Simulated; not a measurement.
| atom | x (Å) | y (Å) | z (Å) |
| --- | --- | --- | --- |
| Al | 0.3330 | -0.8785 | 0.0168 |
| H | -0.8368 | 2.2079 | -0.0423 |
| Cl | 0.4708 | -1.9494 | -1.7591 |
| Cl | 0.9166 | -1.7115 | 1.8294 |
| O | -1.2187 | 0.1959 | 0.1384 |
| C | -0.4496 | 1.1862 | -0.0228 |
| O | 0.7846 | 0.9494 | -0.1604 |

The product side of a reaction path; geometry: PBE0-D4/def2-TZVP.

Theory: RKS PBE0-D4/def2-TZVPP.

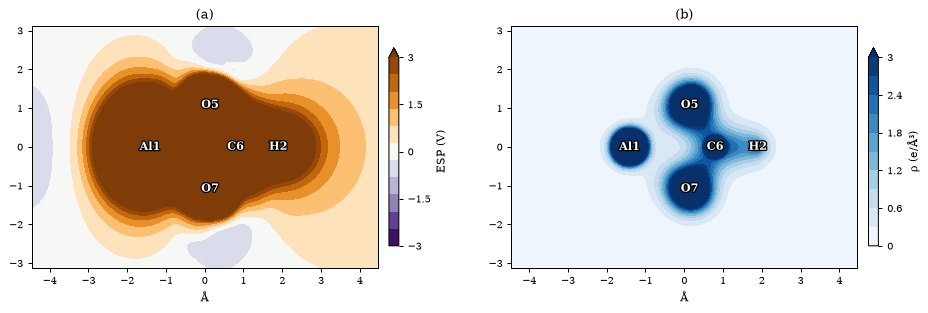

CHAlCl2O2. (a) electrostatic potential; (b) total electron density on the plane of atoms Al1, O5 and C6.

> Interpret the plot.

The plane passes through Al, H, O and C nuclei.
C–O (1.26 Å): the density is about 3 e/Å³ at the midpoint.
Al–O (1.89 Å): ρ is about 0.62 e/Å³ halfway.
C–Al (2.21 Å): the density is about 0.42 e/Å³ at the midpoint.
C–H (1.09 Å): ρ is about 2.2 e/Å³ halfway.
Outside the dense part of the molecule the potential is most negative (−0.7 V) near O5 and O7.

Run time: the PBE0-D4/def2-TZVPP run behind this (7 atoms in its input) needed 3 s on 4 threads of Arm Neoverse V2. Command: `dft run in.yaml --threads 4 --pin off --events-out ev --progress --plain --max-ram 9574MiB`. The host was shared with other jobs. The program was a development build.
